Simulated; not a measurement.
```sh
dft run in.yaml --threads 2 --pin off --events-out ev --progress --plain --max-ram 4352MiB
```

```yaml
crystal:
  periodic: [false, false, false]
  atoms:
    - {symbol: C, position_ang: [-0.170143, 0.793577, -0.247833]}
    - {symbol: O, position_ang: [-0.087725, -1.396463, 0.272951]}
    - {symbol: C, position_ang: [-0.878925, -0.532617, -0.252278]}
    - {symbol: Si, position_ang: [1.092404, -2.318496, 0.975039]}
    - {symbol: H, position_ang: [0.782652, 0.710449, -0.807205]}
    - {symbol: H, position_ang: [0.109638, 1.064788, 0.789372]}
    - {symbol: H, position_ang: [-0.774373, 1.593872, -0.680151]}
basis:
  gaussian: {orbitals: "def2-TZVPPD.json"}
total_charge: -1
correlation: {method: ccsd_t}
```

Describe the molecule in this file.

Formula C₂H₃OSi⁻. This geometry has Cs symmetry. Coordination, clear cases only: 1 C tetrahedral; 1 C bent.

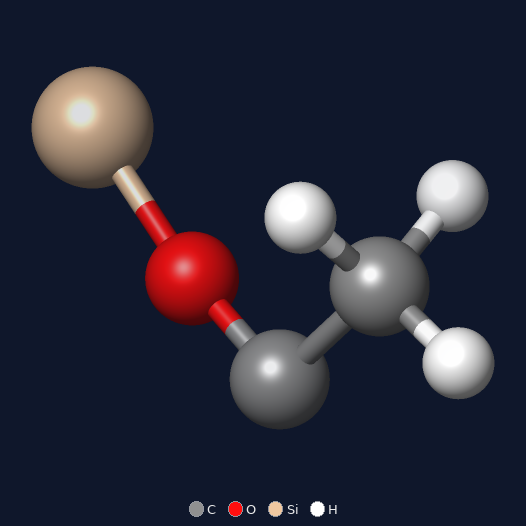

Cost: the CCSD(T)/def2-TZVPPD run behind this (7 atoms in its input) took 1.9 min on 2 threads of Arm Neoverse V1. The host was shared, and the program was a development build.
